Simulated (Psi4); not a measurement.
**Field calculation, with input and output: CH4Ga**

System: CH4Ga, multiplicity 2, SMILES [CH3][GaH].
Method: B2PLYP/may-cc-pVTZ, UKS, dispersion D2, in an applied electric field (Psi4 1.11).

The geometry comes from this level: PBE0-D4/def2-TZVP.

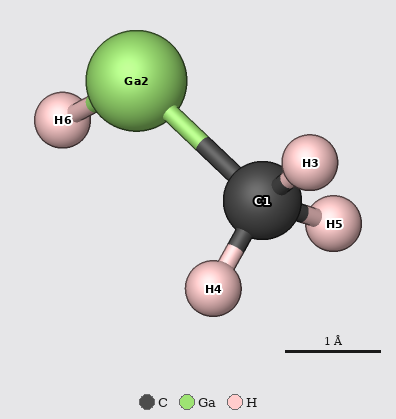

**Figure 1.** The input geometry (ball-and-stick view, seen at a tilt; atoms are numbered from 1 in the order of the input). Sticks mark near contacts.

## Key numbers

| quantity | value |
| --- | --- |
| outcome | converged |
| total energy | −1964.958736 hartree |
| SCF energy | −1964.828927 hartree |
| dispersion energy | −0.001659 hartree |
| basis functions | 137 |
| ⟨S²⟩ | 0.754 |
| hardware | 1 thread of AMD EPYC (Zen 3), 24 GiB of memory available, shared host |
| wall time | 17 s |
| peak memory | 1.1 GiB |

## Remarks

Settings chosen away from the usual ones: print set to 2.

## Input file (ch4ga.py)
```python
import psi4

psi4.set_memory('1600 MB')
psi4.set_num_threads(1)
psi4.core.set_output_file('ch4ga.out', False)

with open('ch4ga.xyz') as f:
    atoms = ''.join(f.readlines()[2:])
m = psi4.geometry('0 2\n' + atoms + 'symmetry c1\nno_reorient\nno_com')

options = {'basis': 'may-cc-pVTZ', 'reference': 'uks', 'scf_type': 'df', 'perturb_h': True, 'perturb_with': 'dipole', 'perturb_dipole': [0.005, 0.0, 0.0], 'print': 2}
psi4.set_options(options)

e_tot, wfn = psi4.energy("b2plyp-d2", return_wfn=True)
print('E =', round(e_tot, 9))
```

## File ch4ga.xyz
```
6
CH4Ga
C     -0.029300    -0.418300    -0.518000
Ga     0.685700     0.372600     1.162100
H      0.574700    -1.243100    -0.892900
H     -1.046400    -0.775600    -0.328700
H     -0.085700     0.364700    -1.280300
H     -0.056900     1.635600     1.811600
```

Run as:
```bash
python ch4ga.py
```

## Log
```
=> Loading Basis Set <=

    Name: MAY-CC-PVTZ
    Role: ORBITAL
    Keyword: BASIS

   => B2PLYP-D2: Empirical Dispersion <=

        s6 =       0.550000
    alpha6 =      20.000000
       sr6 =       1.100000

         ---------------------------------------------------------
                                   SCF
                              UKS Reference
                        1 Threads,   1525 MiB Core
         ---------------------------------------------------------

  ==> Geometry <==

    Molecular point group: c1
    Full point group: C1

    Geometry (in Angstrom), charge = 0, multiplicity = 2:

       Center              X                  Y                   Z               Mass
    ------------   -----------------  -----------------  -----------------  -----------------
         C           -0.029300000000    -0.418300000000    -0.518000000000    12.000000000000
         GA           0.685700000000     0.372600000000     1.162100000000    68.925573500000
         H            0.574700000000    -1.243100000000    -0.892900000000     1.007825032230
         H           -1.046400000000    -0.775600000000    -0.328700000000     1.007825032230
         H           -0.085700000000     0.364700000000    -1.280300000000     1.007825032230
         H           -0.056900000000     1.635600000000     1.811600000000     1.007825032230

  Running in c1 symmetry.

  Rotational constants: A =      2.30206  B =      0.11471  C =      0.11155 [cm^-1]
  Rotational constants: A =  69014.10447  B =   3438.99122  C =   3344.10827 [MHz]
  Nuclear repulsion =   90.064383193490144

  Charge       = 0
  Multiplicity = 2
  Electrons    = 41
  Nalpha       = 21
  Nbeta        = 20

  ==> Algorithm <==

  SCF Algorithm Type is DF.
  DIIS enabled.
  MOM disabled.
  Fractional occupation disabled.
  Guess Type is SAD.
  Energy threshold   = 1.00e-06
  Density threshold  = 1.00e-06
  Integral threshold = 1.00e-12

  ==> Primary Basis <==

  -AO BASIS SET INFORMATION:
    Name                   = MAY-CC-PVTZ
    Blend                  = MAY-CC-PVTZ
    Total number of shells = 53
    Number of primitives   = 181
    Number of AO           = 152
    Number of SO           = 137
    Maximum AM             = 3
    Spherical Harmonics    = TRUE

  -Contraction Scheme:
    Atom   Type   All Primitives // Shells:
   ------ ------ --------------------------
       1     C     19s 6p 2d 1f // 5s 4p 2d 1f
       2    GA     75s 36p 9d 1f // 7s 6p 3d 1f
       3     H     5s 2p 1d // 3s 2p 1d
       4     H     5s 2p 1d // 3s 2p 1d
       5     H     5s 2p 1d // 3s 2p 1d
       6     H     5s 2p 1d // 3s 2p 1d

  ==> DFT Potential <==

   => LibXC <=

    Version 7.1.2

   => Composite Functional: B2PLYP-D2 <=

    B2PLYP Double Hybrid Exchange-Correlation Functional

    Deriv               =              1
    GGA                 =           TRUE
    Meta                =          FALSE

    Exchange Hybrid     =           TRUE
    MP2 Hybrid          =           TRUE

   => Exchange Functionals <=

    0.4700     XC_GGA_X_B88

   => Exact (HF) Exchange <=

    0.5300               HF

   => Correlation Functionals <=

    0.7300     XC_GGA_C_LYP

   => MP2 Correlation <=

    0.2700       MP2

   => LibXC Density Thresholds  <==

    XC_GGA_C_LYP:  1.00E-14
    XC_GGA_X_B88:  1.00E-15

   => XC_GGA_X_B88 Functional <=

    Becke 88
    GGA   =           TRUE
    Meta  =          FALSE
    LRC   =          FALSE
    Alpha =   4.700000E-01
    Omega =   0.000000E+00

   => XC_GGA_C_LYP Functional <=

    Lee, Yang & Parr
    GGA   =           TRUE
    Meta  =          FALSE
    LRC   =          FALSE
    Alpha =   7.300000E-01
    Omega =   0.000000E+00

   => Molecular Quadrature <=

    Radial Scheme          =       TREUTLER
    Pruning Scheme         =           NONE
    Nuclear Scheme         =       TREUTLER

    Blocking Scheme        =         OCTREE
    BS radius alpha        =              1
    Pruning alpha          =              1
    Radial Points          =             75
    Spherical Points       =            302
    Total Points           =         132047
    Total Blocks           =           1048
    Max Points             =            254
    Max Functions          =            137
    Weights Tolerance      =       1.00E-15

   => Loading Basis Set <=

    Name: (MAY-CC-PVTZ AUX)
    Role: JKFIT
    Keyword: DF_BASIS_SCF

  ==> Integral Setup <==

  DFHelper Memory: AOs need 0.067 GiB; user supplied 0.659 GiB.
  SCF_SUBTYPE=INCORE selected. In-core MEM_DF algorithm will be used.
  Using in-core AOs.

  ==> MemDFJK: Density-Fitted J/K Matrices <==

    J tasked:                   Yes
    K tasked:                   Yes
    wK tasked:                   No
    Memory [MiB]:               675
    Algorithm:                 Core
    Schwarz Cutoff:           1E-12
    Mask sparsity (%):       0.5328
    Fitting Condition:        1E-10

   => Auxiliary Basis Set <=

  -AO BASIS SET INFORMATION:
    Name                   = (MAY-CC-PVTZ AUX)
    Blend                  = MAY-CC-PVTZ-JKFIT
    Total number of shells = 124
    Number of primitives   = 132
    Number of AO           = 550
    Number of SO           = 440
    Maximum AM             = 4
    Spherical Harmonics    = TRUE

  -Contraction Scheme:
    Atom   Type   All Primitives // Shells:
   ------ ------ --------------------------
       1     C     11s 8p 6d 2f 1g // 11s 8p 6d 2f 1g
       2    GA     17s 15p 13d 11f 8g // 15s 14p 12d 10f 5g
       3     H     4s 3p 2d 1f // 4s 3p 2d 1f
       4     H     4s 3p 2d 1f // 4s 3p 2d 1f
       5     H     4s 3p 2d 1f // 4s 3p 2d 1f
       6     H     4s 3p 2d 1f // 4s 3p 2d 1f

  Cached 100.0% of DFT collocation blocks in 0.458 [GiB].

  Perturbing V by 0.005000 mu(x).
  Minimum eigenvalue in the overlap matrix is 7.6860299402E-04.
  Reciprocal condition number of the overlap matrix is 9.7869070168E-05.
    Using symmetric orthogonalization.

  ==> Pre-Iterations <==

  SCF Guess: Superposition of Atomic Densities via on-the-fly atomic UHF (no occupation information).

   -------------------------
    Irrep   Nso     Nmo
   -------------------------
     A        137     137
   -------------------------
    Total     137     137
   -------------------------

  ==> Iterations <==

                           Total Energy        Delta E     RMS |[F,P]|

   @DF-UKS iter SAD: -1960.66877949671584   -1.96067e+03   0.00000e+00
   @DF-UKS iter   1: -1963.59137554949052   -2.92260e+00   1.43697e-02 ADIIS/DIIS
   @DF-UKS iter   2: -1961.91729708115076    1.67408e+00   2.79795e-02 ADIIS/DIIS
   @DF-UKS iter   3: -1964.81627101813001   -2.89897e+00   1.18975e-03 ADIIS/DIIS
   @DF-UKS iter   4: -1964.82403396442328   -7.76295e-03   7.14683e-04 ADIIS/DIIS
   @DF-UKS iter   5: -1964.82881812057008   -4.78416e-03   6.84670e-05 DIIS
   @DF-UKS iter   6: -1964.82891287092934   -9.47504e-05   1.82335e-05 DIIS
   @DF-UKS iter   7: -1964.82892379694022   -1.09260e-05   6.91136e-06 DIIS
   @DF-UKS iter   8: -1964.82892596770853   -2.17077e-06   3.22058e-06 DIIS
   @DF-UKS iter   9: -1964.82892653868112   -5.70973e-07   1.18759e-06 DIIS
   @DF-UKS iter  10: -1964.82892663381790   -9.51368e-08   3.23780e-07 DIIS
  Energy and wave function converged.

  ==> Post-Iterations <==

   Electrons on quadrature grid:
      Nalpha   =   20.9999962800 ; deviation = -3.720e-06
      Nbeta    =   19.9999996990 ; deviation = -3.010e-07
      Ntotal   =   40.9999959790 ; deviation = -4.021e-06

   @Spin Contamination Metric:   4.112439078E-03
   @S^2 Expected:                7.500000000E-01
   @S^2 Observed:                7.541124391E-01
   @S   Expected:                5.000000000E-01
   @S   Observed:                5.000000000E-01

    Orbital Energies [Eh]
    ---------------------

    Alpha Occupied:

       1A   -375.181250     2A    -46.856082     3A    -41.431571
       4A    -41.430045     5A    -41.428010     6A    -10.601496
       7A     -5.869345     8A     -4.076242     9A     -4.070958
      10A     -4.065322    11A     -0.988156    12A     -0.985487
      13A     -0.981396    14A     -0.980194    15A     -0.976870
      16A     -0.788157    17A     -0.485887    18A     -0.466473
      19A     -0.464339    20A     -0.348778    21A     -0.231287

    Alpha Virtual:

      22A     -0.032917    23A     -0.006309    24A      0.012321
      25A      0.033520    26A      0.044600    27A      0.074605
      28A      0.080440    29A      0.083142    30A      0.102419
      31A      0.121889    32A      0.131701    33A      0.169980
      34A      0.174899    35A      0.219147    36A      0.247832
      37A      0.266747    38A      0.281012    39A      0.284439
      40A      0.289268    41A      0.299055    42A      0.324893
      43A      0.350730    44A      0.416248    45A      0.422922
      46A      0.444292    47A      0.473196    48A      0.548673
      49A      0.549856    50A      0.573194    51A      0.666751
      52A      0.698932    53A      0.712126    54A      0.755275
      55A      0.798174    56A      0.896137    57A      0.902125
      58A      0.951335    59A      0.974610    60A      0.981589
      61A      0.984237    62A      1.005252    63A      1.021349
      64A      1.064005    65A      1.095793    66A      1.142758
      67A      1.151753    68A      1.156176    69A      1.209636
      70A      1.247108    71A      1.257879    72A      1.305109
      73A      1.336911    74A      1.353965    75A      1.363123
      76A      1.420950    77A      1.428343    78A      1.536634
      79A      1.576414    80A      1.636712    81A      1.743225
      82A      1.939494    83A      2.118126    84A      2.168479
      85A      2.373754    86A      2.398594    87A      2.416160
      88A      2.529342    89A      2.852335    90A      2.862315
      91A      2.863873    92A      2.938863    93A      2.945287
      94A      3.031014    95A      3.033875    96A      3.123947
      97A      3.145901    98A      3.207900    99A      3.222405
     100A      3.244737   101A      3.403682   102A      3.428815
     103A      3.437523   104A      3.493808   105A      3.533842
     106A      3.540220   107A      3.612502   108A      3.627996
     109A      3.643543   110A      3.668215   111A      3.737828
     112A      3.891325   113A      3.913333   114A      3.945293
     115A      3.988466   116A      4.025831   117A      4.057237
     118A      4.100863   119A      4.147289   120A      4.194634
     121A      4.209884   122A      4.222320   123A      4.364190
     124A      4.593379   125A      4.645106   126A      4.827481
     127A      4.851631   128A      5.045267   129A      5.176525
     130A      5.198869   131A      5.245828   132A      5.357212
     133A      5.389639   134A      5.414082   135A      6.016857
     136A      6.025538   137A     12.646563

    Beta Occupied:

       1A   -375.180090     2A    -46.855363     3A    -41.431366
       4A    -41.428333     5A    -41.427536     6A    -10.598436
       7A     -5.866777     8A     -4.074963     9A     -4.066118
      10A     -4.065073    11A     -0.985700    12A     -0.982742
      13A     -0.980907    14A     -0.977653    15A     -0.974158
      16A     -0.780128    17A     -0.469518    18A     -0.462078
      19A     -0.448159    20A     -0.324998

    Beta Virtual:

      21A     -0.050872    22A     -0.021321    23A      0.003023
      24A      0.013613    25A      0.035887    26A      0.046624
      27A      0.075978    28A      0.079913    29A      0.082784
      30A      0.105704    31A      0.136566    32A      0.141704
      33A      0.171856    34A      0.179582    35A      0.228098
      36A      0.262304    37A      0.280732    38A      0.285747
      39A      0.290583    40A      0.302293    41A      0.309002
      42A      0.336198    43A      0.357983    44A      0.417738
      45A      0.428644    46A      0.448984    47A      0.487741
      48A      0.551738    49A      0.554035    50A      0.582453
      51A      0.668913    52A      0.708635    53A      0.718284
      54A      0.756524    55A      0.807149    56A      0.908991
      57A      0.914042    58A      0.952888    59A      0.983786
      60A      0.990682    61A      1.001024    62A      1.021921
      63A      1.034403    64A      1.074855    65A      1.109964
      66A      1.144211    67A      1.154413    68A      1.166275
      69A      1.219902    70A      1.251005    71A      1.264220
      72A      1.317215    73A      1.342036    74A      1.362758
      75A      1.368627    76A      1.423124    77A      1.431188
      78A      1.547276    79A      1.578611    80A      1.644005
      81A      1.745029    82A      1.957780    83A      2.123587
      84A      2.177680    85A      2.377805    86A      2.401246
      87A      2.419426    88A      2.535234    89A      2.862690
      90A      2.865779    91A      2.866662    92A      2.939808
      93A      2.956009    94A      3.034887    95A      3.037752
      96A      3.127244    97A      3.148616    98A      3.216976
      99A      3.228438   100A      3.252672   101A      3.413674
     102A      3.439146   103A      3.439842   104A      3.499948
     105A      3.535082   106A      3.542619   107A      3.621435
     108A      3.633012   109A      3.646298   110A      3.670937
     111A      3.747812   112A      3.897920   113A      3.915735
     114A      3.950985   115A      3.991533   116A      4.041105
     117A      4.066779   118A      4.102937   119A      4.155248
     120A      4.195710   121A      4.210434   122A      4.224005
     123A      4.365124   124A      4.606790   125A      4.646837
     126A      4.828406   127A      4.852903   128A      5.047975
     129A      5.179046   130A      5.201067   131A      5.247732
     132A      5.359026   133A      5.390175   134A      5.415094
     135A      6.018139   136A      6.027436   137A     12.648922

    Final Occupation by Irrep:
              A
    DOCC [    20 ]
    SOCC [     1 ]
    NA   [    21 ]
    NB   [    20 ]

  @DF-UKS Final Energy: -1964.82892663381790

   => Energetics <=

    Nuclear Repulsion Energy =             90.0643831934901442
    One-Electron Energy =               -2917.1283652577967587
    Two-Electron Energy =                 901.2516833394296327
    DFT Exchange-Correlation Energy =     -39.0149693585305926
    Empirical Dispersion Energy =          -0.0016585504107285
    VV10 Nonlocal Energy =                  0.0000000000000000
    Total Energy =                      -1964.8289266338179004

  UHF NO Occupations:
  HONO-2 :   19  A 1.9992990
  HONO-1 :   20  A 1.9987942
  HONO-0 :   21  A 1.0000000
  LUNO+0 :   22  A 0.0012058
  LUNO+1 :   23  A 0.0007010
  LUNO+2 :   24  A 0.0000534
  LUNO+3 :   25  A 0.0000324

Computation Completed

Properties will be evaluated at   0.000000,   0.000000,   0.000000 [a0]

Properties computed using the SCF density matrix

 Multipole Moments:

 ------------------------------------------------------------------------------------
     Multipole            Electronic (a.u.)      Nuclear  (a.u.)        Total (a.u.)
 ------------------------------------------------------------------------------------

 L = 1.  Multiply by 2.5417464519 to convert [e a0] to [Debye]
 Dipole X            :        -38.9403469           38.6762687           -0.2640782
 Dipole Y            :        -17.2111824           17.0498650           -0.1613174
 Dipole Z            :        -61.1317202           60.8998259           -0.2318943
 Magnitude           :                                                    0.3866983

 ------------------------------------------------------------------------------------

	total time  =         14 seconds =       0.23 minutes

   => Loading Basis Set <=

    Name: (MAY-CC-PVTZ AUX)
    Role: RIFIT
    Keyword: DF_BASIS_MP2

	 --------------------------------------------------------
	                          DF-MP2
	      2nd-Order Density-Fitted Moller-Plesset Theory
	              UMP2 Wavefunction,   1 Threads

	 --------------------------------------------------------

	 --------------------------------------------------------
	                 NBF =   137, NAUX =   385
	 --------------------------------------------------------
	   CLASS    FOCC     OCC    AOCC    AVIR     VIR    FVIR
	   ALPHA       0      21      21     116     116       0
	    BETA       0      20      20     117     117       0
	 --------------------------------------------------------

	-----------------------------------------------------------
	 ==================> DF-MP2 Energies <====================
	-----------------------------------------------------------
	 Reference Energy          =   -1964.8289266338179004 [Eh]
	 Singles Energy            =      -0.0000000000000000 [Eh]
	 Same-Spin Energy          =      -0.1212658593455633 [Eh]
	 Opposite-Spin Energy      =      -0.3595106029724204 [Eh]
	 Correlation Energy        =      -0.4807764623179837 [Eh]
	 Total Energy              =   -1965.3097030961359906 [Eh]
	-----------------------------------------------------------
	 ================> DF-SCS-MP2 Energies <==================
	-----------------------------------------------------------
	 SCS Same-Spin Scale       =       0.3333333333333333 [-]
	 SCS Opposite-Spin Scale   =       1.2000000000000000 [-]
	 SCS Same-Spin Energy      =      -0.0404219531151878 [Eh]
	 SCS Opposite-Spin Energy  =      -0.4314127235669045 [Eh]
	 SCS Correlation Energy    =      -0.4718346766820922 [Eh]
	 SCS Total Energy          =   -1965.3007613105000928 [Eh]
	-----------------------------------------------------------

    B2PLYP-D2 Energy Summary
    ------------------------
    DFT Reference Energy                  = -1964.8289266338179004
    Scaled MP2 Correlation                =    -0.1298096448258556
    @Final double-hybrid DFT total energy = -1964.9587362786437552

	total time  =          1 seconds =       0.02 minutes
```
